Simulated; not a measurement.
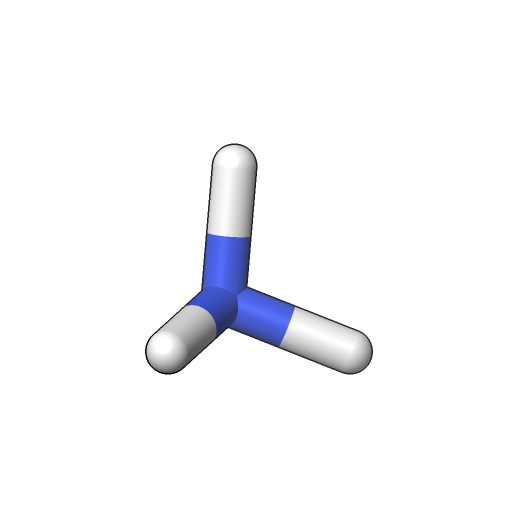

Colours: hydrogen white, nitrogen blue.

The geometry was computed by an optimisation with PBE0-D4/def2-TZVP.

Question: What is the molecular formula?

Answer: NH3, 4 atoms: 1 nitrogen and 3 hydrogen.

Question: How many bonds of each kind are drawn?

Answer: 3 N–H. Sticks follow a distance rule.

Question: How many sets of symmetry-equivalent atoms are there?

Answer: 2: 3 H, 1 N.

Question: Give the symmetry (Schoenflies symbol).

Answer: C3v.

More results for the same structure follow; atom numbers are the same in all pictures, views and colours differ.

## Shape

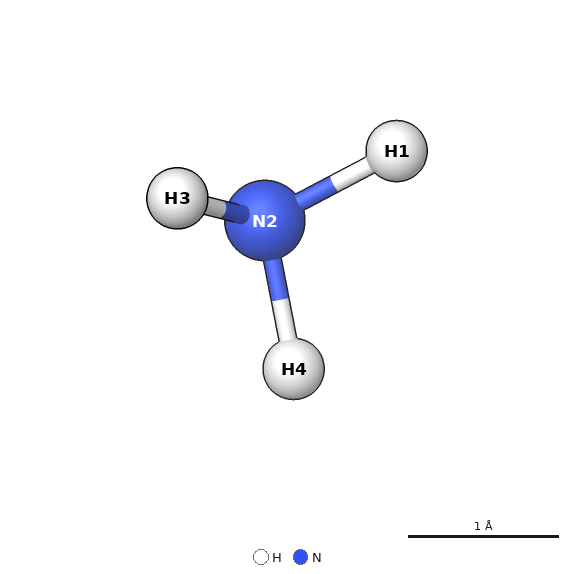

The atoms are numbered.

Give these bond angles: H1–N2–H3.

```
   angle  degrees
H1–N2–H3    107.1
```

## Charges

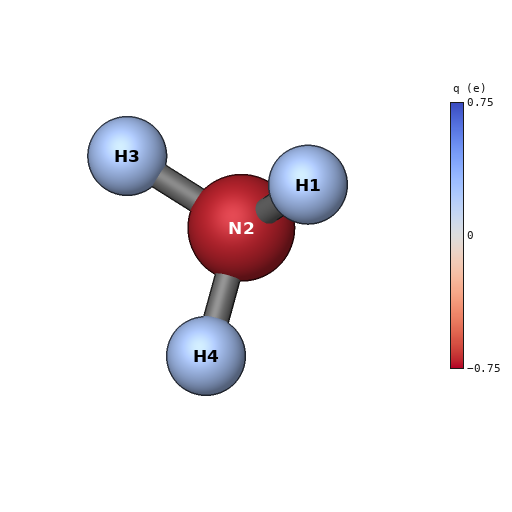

Atoms are coloured by their Mulliken charges. Properties computed with RKS PBE0-D4/def2-TZVP.

Give the Mulliken charges atom by atom.

```tsv
atom	value (e)
H1	0.23
N2	−0.70
H3	0.23
H4	0.23
```

## Electronic properties

Properties computed with RKS PBE0-D4/def2-TZVP.

Computed properties:

- dipole moment: 1.69 D
- harmonic zero-point energy: 90.5 kJ/mol

## Thermal motion

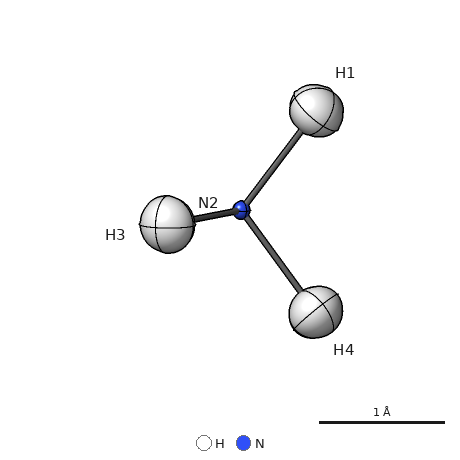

Displacement ellipsoids at the 50 % level, enlarged 2 times, from the internal vibrations of the free molecule (harmonic, no overall translation or rotation; no half-axis is drawn under 0.075 Å). Vibrations computed with RKS PBE0-D4/def2-TZVP. Temperature: 400 K.

List U_eq and the three principal root-mean-square amplitudes for each kind of atom.

```tsv
atom	U_eq (Å²)	rms amplitudes (Å)
H1, H3, H4	0.0052	0.066, 0.074, 0.075
N2	0.00011	0.008, 0.008, 0.014
```

Mulliken values depend strongly on the basis set and can even reverse the polarity of a bond.

Wall time of the runs with 4 atoms in the input: PBE0-D4/def2-TZVP relaxation, 0.55 s; PBE0-D4/def2-TZVP vibrational analysis, 1.7 s. They ran on 8 threads of Arm Neoverse V2. Launch command: `dft run in.yaml --threads 8 --pin off --events-out ev --progress --plain --max-ram 19148MiB`. The times give a sense of scale, and aren't a controlled comparison. The hosts were shared, and the program was a development build.
